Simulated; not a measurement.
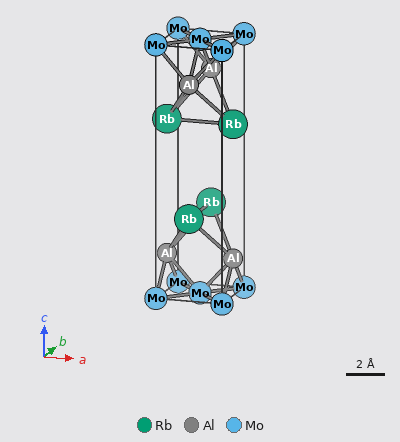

Fig. 1: The input geometry (ball-and-stick view of the cell of the calculation, seen slightly off an axis). An atom can appear more than once, as a periodic image.

Single-point calculation, with input and output: RbAlMo

RbAlMo (P4/nmm, 6 atoms in the cell), computed with DFT, revPBE, plane waves, PAW, no spin polarisation.

The structure was made by swapping elements on the sites of another compound; it need not be a known phase.

### Log
```
Engine: dft, aarch64-unknown-linux-gnu
Pseudopotentials: kind: paw
Pseudopotential: Rb, paw, valence charge 9, recommended cutoff 420 eV (normal), Rb.paw
Pseudopotential: Al, paw, valence charge 3, recommended cutoff 420 eV (normal), Al.paw
Pseudopotential: Mo, paw, valence charge 14, recommended cutoff 420 eV (normal), Mo.paw
Functional definition: revPBE
  parameter kappa = 1.245
  parameter beta = 0.06672455060314922
  exchange = pbe_x(kappa = kappa, mu = beta*pi^2/3)
  correlation = pbe_c(beta = beta)
Crystal: 6 atoms, lattice volume = 191.322 Å³
Basis set: ecut = 420 eV, 3735 PW (Γ), exchange–correlation on 50×50×192 points (8 copies of the dense FFT grid, shifted against one another)
Bands: 32, of which v1, the nominal top of the filled ones, is band 26 counted from 1 (25 counted from 0)
Symmetry: 16 space group operations
Space group: P4/nmm (ITA 129), of the structure as read, at distance tolerance 5.8e-5 Å
k-points: 63 of 400
Non-local potential: Rb, projectors of the file, l = 0: 3, l = 1: 2, l = 2: 2
Non-local potential: Al, projectors of the file, l = 0: 2, l = 1: 2, l = 2: 1
Non-local potential: Mo, projectors of the file, l = 0: 3, l = 1: 2, l = 2: 2, l = 3: 1
PAW form: soft (Blöchl's): semilocal exchange-correlation on the pseudo side does not see the compensation charge
PAW frozen core: Rb, regenerated for the run's functional, and the local potential with it (the file was generated under x = pbe(κ = 0.804, μ = 0.2195149727645171), c = pbe(β = 0.06672455060314922))
PAW frozen core: Al, regenerated for the run's functional, and the local potential with it (the file was generated under x = pbe(κ = 0.804, μ = 0.2195149727645171), c = pbe(β = 0.06672455060314922))
PAW frozen core: Mo, regenerated for the run's functional, and the local potential with it (the file was generated under x = pbe(κ = 0.804, μ = 0.2195149727645171), c = pbe(β = 0.06672455060314922))
PAW one-centre angular grid: Rb, 110 points (default); XC on 64 Gauss nodes
PAW one-centre angular grid: Al, 110 points (default); XC on 64 Gauss nodes
PAW one-centre angular grid: Mo, 590 points (default); XC on 64 Gauss nodes
Initial density: superposition of atomic densities (neutral atoms: chi_scale 0, normalization atom), corrected by the library's trained network
Initial wavefunctions: pseudopotential atomic-orbital guess
Functional: x = revpbe(κ = 1.245, μ = 0.2195149727645171), c = pbe(β = 0.06672455060314922)
SCF iter   1: F=—  HF=-17542.526893 eV  |F-HF|=—  |Δ(HF+E_count)|=         —  Δρ=5.07e-3  dr2=2.60e-1  ethr=1.77e-3  ⟨swp⟩=6.8  Hψ=8941  notcnv=0
preconditioner: auto → LDOS  [metal: Δε(μ)=0.008 eV  Ē_g=7.569 eV  σ=0.100 eV  W_gap=0.04  n_scr=36 (ndim 8)  ℏωp=15.2 eV  f_vac=0.038  D(μ)=5.92/eV (n_scr^D=38)  β→1.0]
SCF iter   2: F=—  HF=-17542.500499 eV  |F-HF|=—  |Δ(HF+E_count)|=   2.64e-2  Δρ=1.99e-3  dr2=4.94e-2  ethr=5.01e-4  ⟨swp⟩=1.9  Hψ=2739  notcnv=0  defer=22
SCF iter   3: F=—  HF=-17542.498534 eV  |F-HF|=—  |Δ(HF+E_count)|=   1.96e-3  Δρ=6.58e-4  dr2=3.84e-3  ethr=9.50e-5  ⟨swp⟩=2.0  Hψ=2376  notcnv=0  defer=22
SCF iter   4: F=—  HF=-17542.498260 eV  |F-HF|=—  |Δ(HF+E_count)|=   2.74e-4  Δρ=3.66e-4  dr2=4.32e-4  ethr=7.38e-6  ⟨swp⟩=2.2  Hψ=2976  notcnv=0  defer=22
SCF iter   5: F=—  HF=-17542.498189 eV  |F-HF|=—  |Δ(HF+E_count)|=   7.13e-5  Δρ=6.00e-5  dr2=2.66e-5  ethr=8.31e-7  ⟨swp⟩=2.4  Hψ=3327  notcnv=0  defer=22
SCF iter   6: F=—  HF=-17542.498188 eV  |F-HF|=—  |Δ(HF+E_count)|=   6.39e-7  Δρ=1.67e-5  dr2=1.42e-6  ethr=5.12e-8  ⟨swp⟩=2.7  Hψ=3041  notcnv=0  defer=20
SCF iter   7: F=—  HF=-17542.498189 eV  |F-HF|=—  |Δ(HF+E_count)|=   9.80e-7  Δρ=8.00e-6  dr2=8.15e-7  ethr=2.72e-9  ⟨swp⟩=2.0  Hψ=2967  notcnv=0  defer=20
SCF iter   8: F=-17542.498189 eV  HF=-17542.498189 eV  |F-HF|=3.57e-8  |Δ(HF+E_count)|=   3.78e-8  Δρ=3.60e-6  dr2=5.15e-8  ethr=1.92e-10  ⟨swp⟩=7.3  Hψ=9720  notcnv=0
SCF 1 converged in 8 iterations: F = -17542.498189 eV  dr2 = 5.15e-8
  greatest PAW one-centre occupation: 0.998 electrons in one spin orbital (limit 2), on the Mo atom at site 5 (counted from 0), in its partial waves of l = 0
```

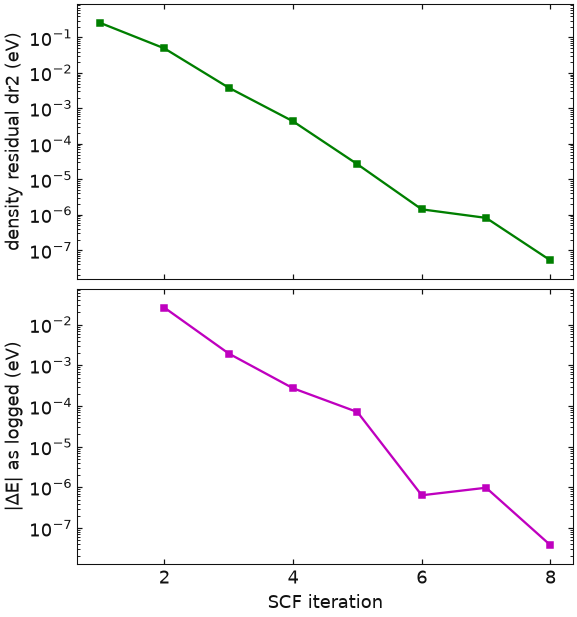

Fig. 2: Convergence of the self-consistent field: density residual dr2 and size of the energy change against the SCF iteration. The residual falls at every step.

```
SCF converged after 8 iterations
Free energy (F): -17542.498189 eV
Harris-Foulkes:  -17542.498189 eV  (|F-HF|=3.57e-8)
Internal energy: -17542.464757 eV  (E = F + TS)
E sigma→0 (E₀):  -17542.481473 eV
Entropy (-TS):   -0.033432 eV (-5.572 meV/atom)
Fermi energy:    6.821731 eV
--- Per-component energies (eV) ---
  E_band       = -612.346967
  E_kinetic    = 1308.784065
  E_local      = -9403.814310  (includes V_loc(G=0)·N_el)
  E_nonlocal   = 654.735659
  E_hartree    = 3989.942147
  E_xc         = -704.465713
  E_vxc        = -783.792518  (∫ρ·V_xc dr)
  E_paw        = -12596.597564  (= ΣΔE_a)
  E_vpaw       = -368.125067  (= ΣTr[D̂ρ^β])
  E_aug_tail   = 0.000088  (compensation charges beyond the density's cutoff)
  E_ewald      = -790.794592
  E_core_change = -0.254537  (= ΣΔE_core)
  E_smearing   = -0.033432  (= −TS)
  E_closure    = 0.000000  (closes the sum)
  Σ components = -17542.498189   (vs F -17542.498189, Δ=0.00e0)
--- Forces (eV/Å), atoms counted from 1 ---
  atom   1  Rb     0.00000000     0.00000000     0.04991868
  atom   2  Rb     0.00000000     0.00000000    -0.04991868
  atom   3  Al     0.00000000     0.00000000    -0.05810810
  atom   4  Al     0.00000000     0.00000000     0.05810810
  atom   5  Mo     0.00000000     0.00000000     0.00000000
  atom   6  Mo     0.00000000     0.00000000     0.00000000
  max |Σ_I F_I| component: 0.00e0 eV/Å
--- Stress (GPa, compression-positive) ---
        0.971124       0.000000       0.000000
        0.000000       0.971124       0.000000
        0.000000       0.000000       0.860853
  P = ⅓ Tr σ = 0.9344 GPa (9.344 kbar)
--- Band table (eV; the first three rows and the last of 63) ---
  k-point 0: bands = ["-53.8400", "-53.4861", "-28.3789", "-28.3789", "-27.9005", "-27.5718", "-27.2119", "-27.2119", "-21.5832", "-21.5825", "-5.7552", "-5.7220", "-5.3722", "-5.3722", "-5.3705", "-5.3705", "0.0156", "1.2405", "2.5668", "3.0323", "3.4025", "4.8389", "4.8389", "5.0948", "6.1589", "6.7587", "7.7470", "8.8062", "8.8062", "9.3705", "9.4749", "9.9458"]
  k-point 1: bands = ["-53.8400", "-53.4861", "-28.3789", "-28.3789", "-27.9005", "-27.5718", "-27.2119", "-27.2119", "-21.5832", "-21.5825", "-5.7547", "-5.7226", "-5.3722", "-5.3722", "-5.3705", "-5.3705", "0.0171", "1.2369", "2.5587", "3.0444", "3.4025", "4.8389", "4.8389", "5.1763", "5.8846", "7.0438", "7.7471", "8.8062", "8.8062", "8.9131", "9.8840", "9.8868"]
  k-point 2: bands = ["-53.8400", "-53.4861", "-28.3789", "-28.3789", "-27.9005", "-27.5718", "-27.2119", "-27.2119", "-21.5831", "-21.5825", "-5.7541", "-5.7231", "-5.3722", "-5.3722", "-5.3705", "-5.3705", "0.0186", "1.2334", "2.5510", "3.0561", "3.4025", "4.8389", "4.8389", "5.3231", "5.6187", "7.2825", "7.7473", "8.6449", "8.8063", "8.8063", "9.8593", "10.0652"]
  k-point 62: bands = ["-53.6599", "-53.6599", "-28.5739", "-28.5739", "-27.7285", "-27.7285", "-27.0862", "-27.0862", "-21.4571", "-21.4571", "-6.0118", "-6.0118", "-6.0073", "-6.0073", "-5.5062", "-5.5062", "2.3672", "2.3672", "3.9775", "3.9775", "5.2730", "5.2730", "5.6785", "5.6785", "6.7376", "6.7376", "7.2429", "7.2429", "7.9431", "7.9431", "9.6234", "9.6234"]
```

This output came from the following input.

### The input
```yaml
crystal:
  lattice:
    - [3.7052189228, 0.0, 0.0]
    - [0.0, 3.7052189228, 0.0]
    - [0.0, 0.0, 13.9359983452]
  atoms:
    - { symbol: Rb, position: [0.5, 0.0, 0.3240005488] }
    - { symbol: Rb, position: [0.0, 0.5, 0.6759994512] }
    - { symbol: Al, position: [0.5, 0.0, 0.8533940459] }
    - { symbol: Al, position: [0.0, 0.5, 0.1466059541] }
    - { symbol: Mo, position: [0.0, 0.0, 0.0] }
    - { symbol: Mo, position: [0.5, 0.5, 0.0] }
kpoints:
  mp_grid: { grid: [10, 10, 4] }
hamiltonian:
  xc: revpbe
scf:
  occupations: { method: gaussian, width: 0.1 }
output:
  forces: true
  eigenvalues: true
  stress: true
accuracy: low
```

Command:
```bash
dft run input.yaml --threads 1 --pin off --max-ram 2560MiB --backend cpu --events-out ev --progress --plain --runs-dir out
```

### Results in brief

- outcome: converged
- space group (tolerance 0.01 Å): P4/nmm (129)
- electrons treated: 52
- free energy: −17542.4982 eV
- Fermi energy: 6.822 eV
- gap on the k-point mesh: none (metallic)
- pressure: 0.93 GPa
- largest force (length of the vector): 0.058 eV/Å
- hardware: 1 thread of Arm Neoverse V1, 24 GiB of memory available, shared host
- wall time: 24 s
- peak memory: 0.56 GiB

### Remarks

Settings chosen away from the usual ones: hamiltonian.xc set to revpbe (from pbe); accuracy set to low; basis.ecutwfc removed. These settings are looser than, or depart from, a standard set-up, so the numbers are not reference values for this system. The input asks for low accuracy.
